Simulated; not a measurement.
# C3H6BeLi (doublet): what the fields show

| atom | x (Å) | y (Å) | z (Å) |
| --- | --- | --- | --- |
| C | -0.1972 | 0.5737 | 0.9617 |
| C | 0.7663 | 0.5392 | -0.0712 |
| C | -1.1430 | -0.4336 | 1.1793 |
| Be | 0.9985 | -0.6450 | -1.3778 |
| Li | -1.1426 | 0.1780 | -1.0535 |
| H | -1.8814 | -0.3682 | 1.9825 |
| H | -1.0948 | -1.3837 | 0.6264 |
| H | -0.2384 | -0.8474 | -2.1206 |
| H | 1.4690 | 1.3879 | -0.0216 |
| H | -0.2471 | 1.4345 | 1.6482 |
| H | 2.1625 | -1.3020 | -1.6619 |

Geometry: r2SCAN-D4/def2-SVP.

The calculation used isolated molecule in a Gaussian basis; Kohn-Sham density functional theory, functional PBE0.

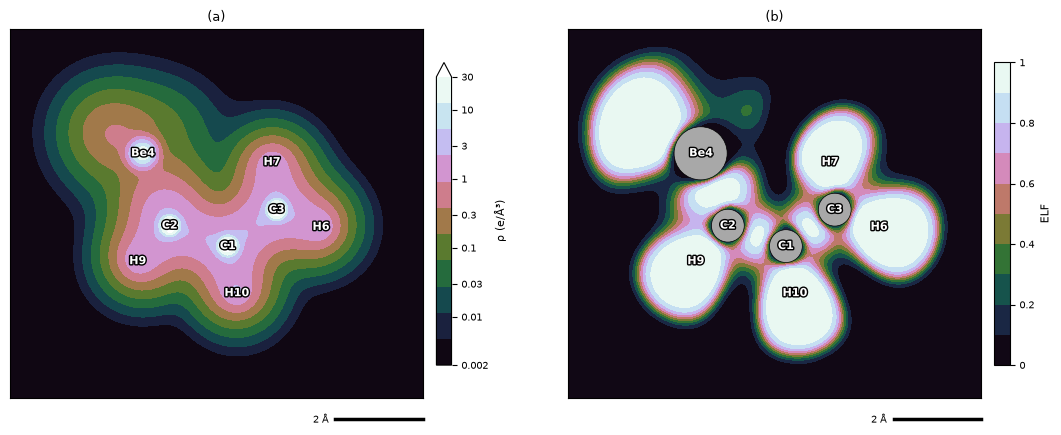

Figure 1. (a) total electron density; (b) electron localisation function on the plane of atoms C1, C3 and H6. Grey discs cover the atomic cores in the ELF map.

### Describe what can be read from this map.

The section cuts through C, Be and H sites.
C–C (1.40 Å): ρ is about 2.1 e/Å³ halfway; the ELF peaks at about 0.95 between the atoms (localised, covalent bonding).
C–Be (1.78 Å): ρ is about 0.83 e/Å³ halfway; the ELF peaks at about 1 between the atoms; a shared but strongly polarised pair.
C–H (1.09 Å): the density is about 2 e/Å³ at the midpoint; the ELF climbs to about 1 towards the hydrogen, as it does in any bond to H; a covalent bond by its length.

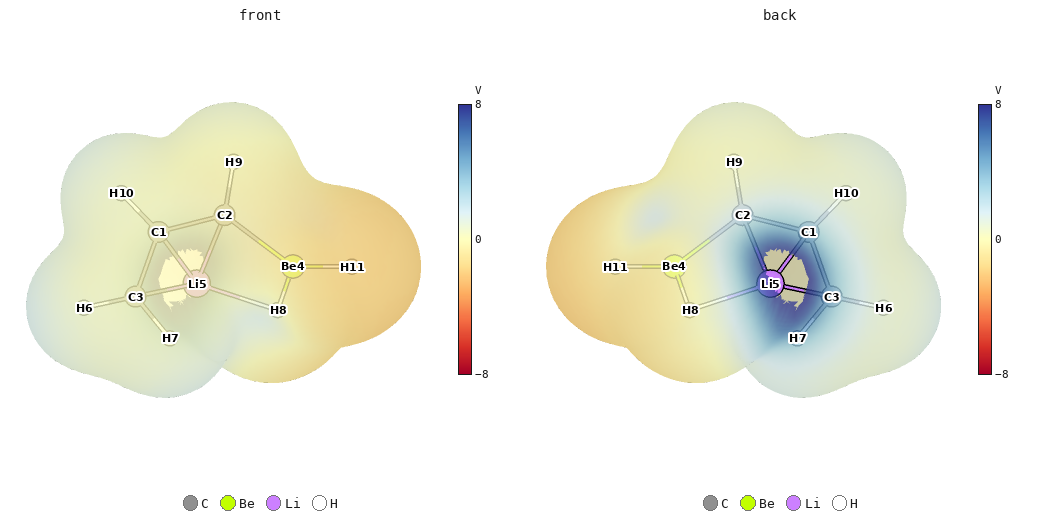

Figure 2. The molecular electrostatic potential painted on the density surface at 0.002 e/bohr³, seen from the front and from behind; the colour scale runs from red (negative) to blue (positive).

### Which sites attract a positive test charge, and which a negative one?

A positive charge is drawn to the negative regions and a negative charge to the positive ones. The most negative region (about −1.9 V, or −44 kcal/mol for a unit charge) lies over H11, the most positive (about +7.6 V, or +175 kcal/mol for a unit charge) over Li5.

### How polar is the molecule by this calculation?

Its dipole moment is 6.32 D.

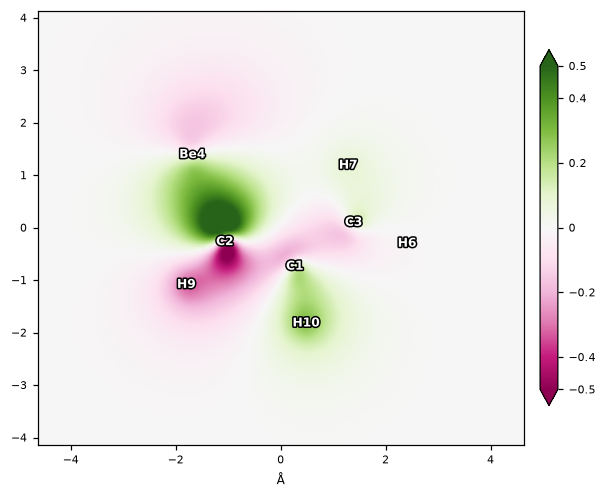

Figure 3. The HOMO−1 (β) on the plane of atoms C2, C1 and H10 (values in Å⁻³ᐟ²; the overall sign is arbitrary).

### Where does this orbital lie, and at what energy?

Its weight (Hirshfeld) is mainly on C2 (about 30 %), H8 (about 25 %) and Be4 (about 20 %). Its energy is −7.35 eV.

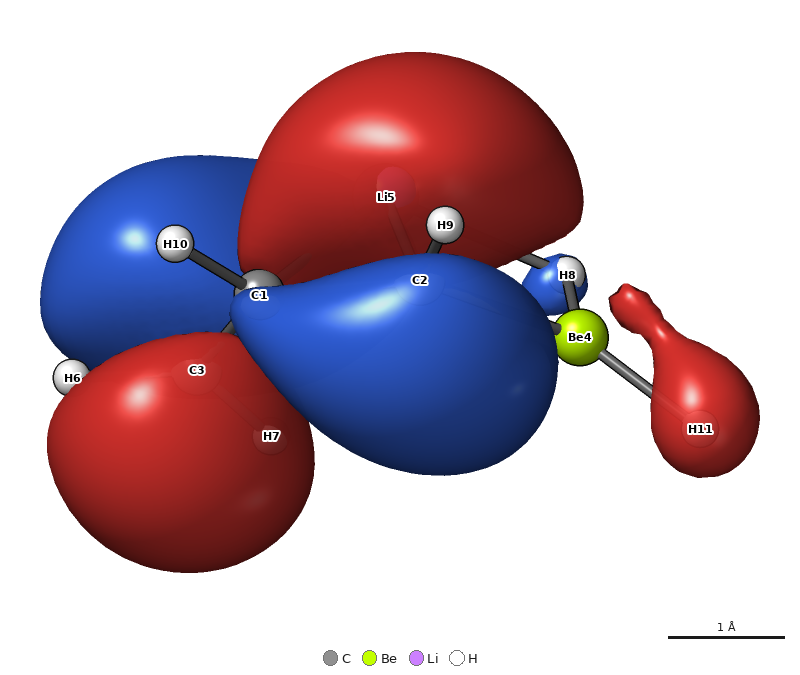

Figure 4. The LUMO (β) at ±0.08 Å⁻³ᐟ² (blue and red are the two phases), seen from one side.

### What is the character of this orbital?

It lies mainly on C3 (about 30 %), C2 (about 30 %), Li5 (about 10 %), C1 (about 10 %) and Be4 (about 5 %). Its energy is −2.98 eV.

The run behind this (11 atoms in its input) needed 9.9 s of wall time on 2 threads of Arm Neoverse V1. Command: `dft run input.yaml --threads 2 --pin off --max-ram 4350MiB --events-out events.jsonl --progress --plain --runs-dir runs`. The host was shared with other jobs. The program was a development build.
